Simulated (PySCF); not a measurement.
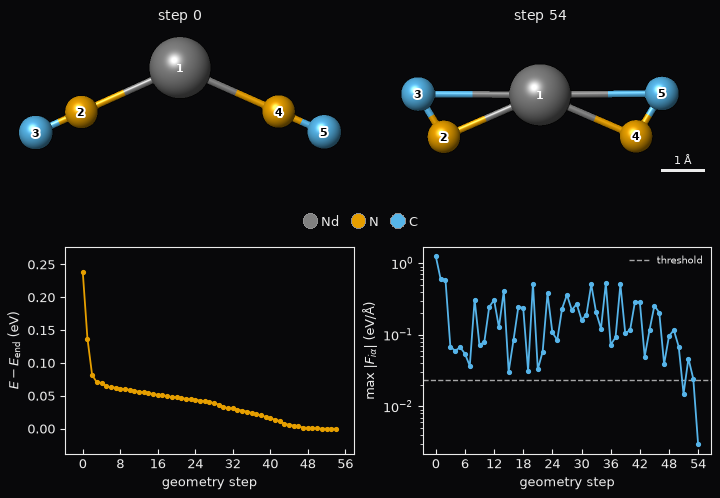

First and last geometry of a relaxation of NdC2N2, with the history of the run. Style: ball-and-stick. Shown face on.

All numbers below come from RKS PBE0, Nd lcecp-0-SVP with ECP50, N def2-SVP, C def2-SVP; non-relativistic Hamiltonian with scalar-relativistic core potentials; density fitting (PySCF). Set-up: symmetry kept (C2v).

> What do the curves and the structures tell?

It converged. The energy falls by 0.239 eV in 54 geometry steps. Largest force component: 1.3 eV/Å at the start, 0.0029 eV/Å at the end. The forces were under the threshold at step 51 (counted from 0), but the run went on from there. The largest moves after the best rigid fit, 1.05 Å, are those of C3 and C5. By element the largest moves are C 1.05 Å, Nd 0.64 Å, N 0.59 Å. Near-neighbour distances that change, for instance: Nd1–C3 3.731 → 2.879 Å, Nd1–N2 2.551 → 2.474 Å. Among the angles between lasting bonds that change: Nd1–N2–C3 180.0° → 97.6°.

Timing: the PySCF run behind this (5 atoms in its input) took 1.9 min of wall time on 2 threads of AMD EPYC 9R45 (Zen 5). The host was shared, so the time is rough.
